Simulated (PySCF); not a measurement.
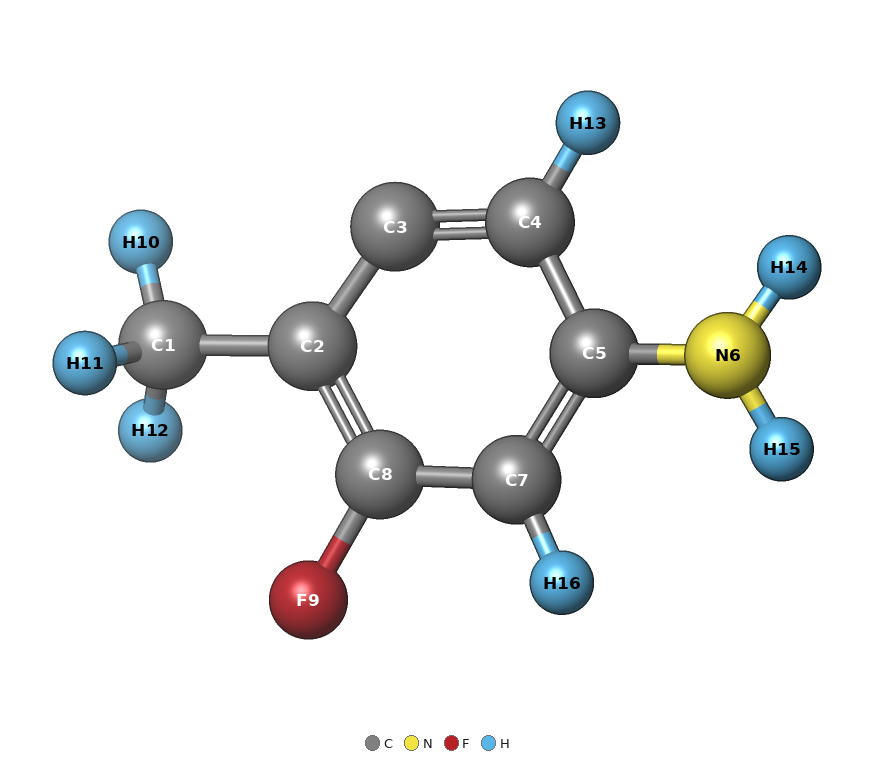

Charge 0, doublet. Computed geometry: GFN2-xTB optimisation. No frequency run is at hand to confirm it as a minimum. Level of theory: UKS B3LYP, pcH-1 on C F H N, non-relativistic (PySCF 2.14.0).

Give the isotropic hyperfine couplings (Fermi-contact term alone) of C1, C2, C3, C4, C5, N6, C7, C8, F9, H10, H11, H12, H13, H14, H15, H16.

| atom | isotope | a_iso (MHz) |
| --- | --- | --- |
| C1 | 13C | 29.4 |
| C2 | 13C | 17.7 |
| C3 | 13C | 396.9 |
| C4 | 13C | 17.9 |
| C5 | 13C | 69.9 |
| N6 | 14N | 2.6 |
| C7 | 13C | −6.3 |
| C8 | 13C | 76.8 |
| F9 | 19F | 48.2 |
| H10 | 1H | −2.6 |
| H11 | 1H | −5.2 |
| H12 | 1H | −2.6 |
| H13 | 1H | 60.9 |
| H14 | 1H | 0.1 |
| H15 | 1H | 4.5 |
| H16 | 1H | 1.3 |

Time and hardware: the PySCF run behind this (16 atoms in its input) took 86 s of wall time on one thread of Arm Neoverse V1, with a peak memory of 0.98 GiB. The host was shared with other jobs, which can slow a run.
